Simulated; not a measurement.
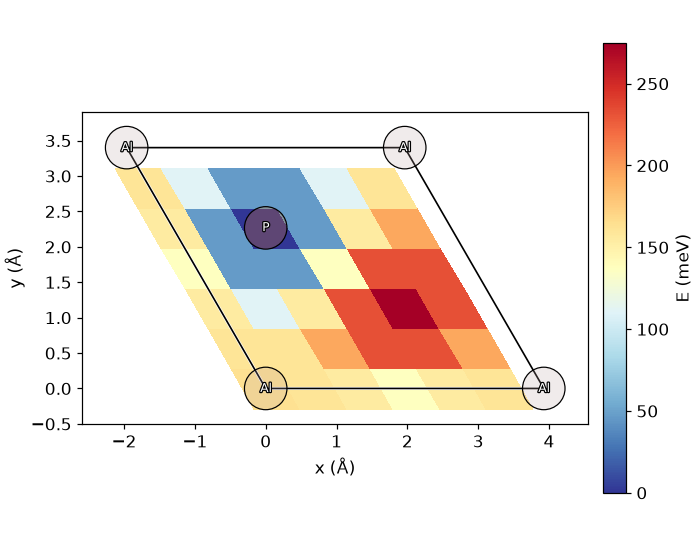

Energy landscape of Si on a two-dimensional sheet of AlP of the honeycomb type (2 atoms of substrate and one adsorbate in a 1 × 1 cell). Si is moved over the surface cell at a fixed height above a rigid substrate; the origin of the map has the adsorbate above Al1; the height is held at 3.40 Å. Places are given modulo a cell vector. The map is drawn in real space over the plane of the surface. Grid: 6 × 6 points; 10 points were computed and 26 follow by symmetry. All energies are given in meV relative to the lowest grid point. The magnetic moment jumps between some neighbouring points. With one adsorbate in each 1 × 1 cell, its nearest image is 3.9 Å away, so neighbouring adsorbates interact. At a fixed height the lowest place need not be the adsorption site. Computed with an electronic-structure code, DFT PBE+D3(BJ), scalar-relativistic, plane waves, PAW. Settings: cutoff 420 eV, k-mesh 9×9×1, gaussian smearing 0.05 eV, spin-polarised.

Drawn: one coloured cell a grid point, labelled circles for the atoms of the top layer, the outline of one cell of the plane. 

**Summarise what can be read from the map.**

The lowest grid point is at the top site over a surface P atom, (2/6, 4/6) of the cell vectors. The highest grid point, a sixfold hollow (Al–Al–Al–P–P–P), (4/6, 2/6) of the cell vectors, lies 275 meV above the lowest.

Grid values (meV):

| second ↓, first → | 0/6 | 1/6 | 2/6 | 3/6 | 4/6 | 5/6 |
| --- | --- | --- | --- | --- | --- | --- |
| 5/6 | 160 | 111 | 47 | 47 | 111 | 160 |
| 4/6 | 155 | 47 | 0 | 47 | 155 | 195 |
| 3/6 | 137 | 47 | 47 | 137 | 232 | 232 |
| 2/6 | 155 | 111 | 155 | 232 | 275 | 232 |
| 1/6 | 160 | 160 | 195 | 232 | 232 | 195 |
| 0/6 | 164 | 160 | 155 | 137 | 155 | 160 |

The input of one point:

```yaml
crystal:
  lattice:
    - [3.9263056458, 0.0, 0.0]
    - [-1.9631528229, 3.4002804323, 0.0]
    - [0.0, 0.0, 17.4087508995]
  atoms:
    - { symbol: Al, position: [0.3333333333, 0.6666666667, 0.230272173] }
    - { symbol: P, position: [0.6666666667, 0.3333333333, 0.2297695006] }
    - { symbol: Si, position: [0.6666666667, 1.3333333333, 0.4255762485], spin: 2.0 }
basis:
  ecutwfc: 420
kpoints:
  mp_grid: { grid: [9, 9, 1] }
hamiltonian:
  xc: pbe
  pseudopotentials: { kind: paw, paw: { folder: soft_1 } }
  dispersion: d3bj
scf:
  occupations: { method: gaussian, width: 0.05 }
output:
  forces: true
  eigenvalues: true
  populations: true
magnetization:
  spin_polarized: true
efield:
  axis: 3
  dipole_correction: true
  ramp_width: 0.04
```

Time for the 10 points that were run: 6.7 min on 1 thread of Arm Neoverse V1, with other jobs on the host.
